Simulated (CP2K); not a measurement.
# Core excitations of isoxazole at the C K edge

The C K edge of one free molecule of isoxazole (C₃H₃NO), computed by linear-response time-dependent DFT in CP2K (PBE with 45 % exact exchange, aug-cc-pVDZ basis) at a relaxed geometry; the core level is corrected by the GW2X method. Each line is drawn as a Gaussian of 0.5 eV full width. Dashed lines mark the ionisation thresholds.

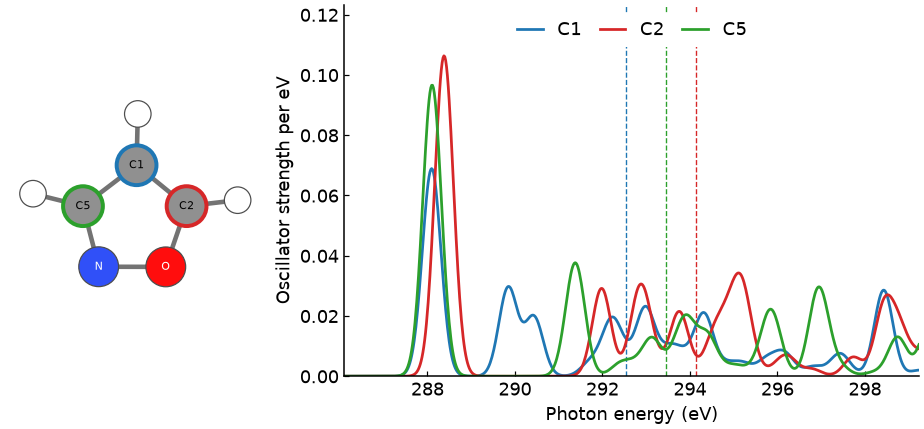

The first maxima lie at 288.1 eV for C1 (bonded to two C and H), 288.1 eV for C5 (bonded to C, N and H) and 288.4 eV for C2 (bonded to C, O and H). The level of C2 is the deepest: its ionisation energy, 294.1 eV, exceeds that of C1 by 1.6 eV. Against measured spectra such C 1s lines come out up to 2.5 eV too high, by how much varies from molecule to molecule. Vibrations aren't included. Past the threshold the finite basis replaces the continuum by separate lines, which shouldn't be read one by one.

Cost of the run (CP2K, core-level spectrum, PBEh(45%), all-electron, C3H3NO, 8 atoms, basis aug-cc-pVDZ): 25 s of wall time on 2 threads of Arm Neoverse V1, shared host.
